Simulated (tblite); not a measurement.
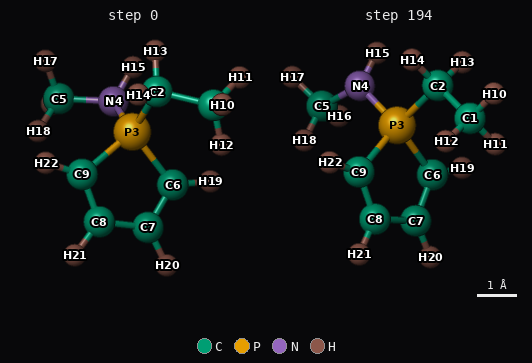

The structure of C7H13NP (charge +1) before (left) and after (right) a relaxation, at one scale.

The picture is a ball-and-stick view, seen at a tilt.

All numbers below come from GFN2-xTB geometry optimisation, gas phase in tblite 0.8.0. 

Q: Describe what moved and what it gained.

A: The atom that moves furthest after the best rigid fit is H12 (1.85 Å). Largest moves by element: H 1.85 Å, N 0.87 Å, C 0.65 Å, P 0.17 Å. Near-neighbour distances that change, for instance: P3–N4 1.719 → 1.646 Å, C7–C8 1.399 → 1.464 Å, C2–P3 1.767 → 1.819 Å, C7–H20 1.117 → 1.078 Å. Among the angles between lasting bonds that change: N4–P3–C6 107.5° → 119.0°, P3–C2–H14 116.0° → 106.6°, C2–P3–N4 116.0° → 106.8°. Among other motions, torsion angles change about C2–P3 by about 65°, C1–C2 by about 45°. The energy falls by 22.5 kcal/mol in 194 geometry steps.
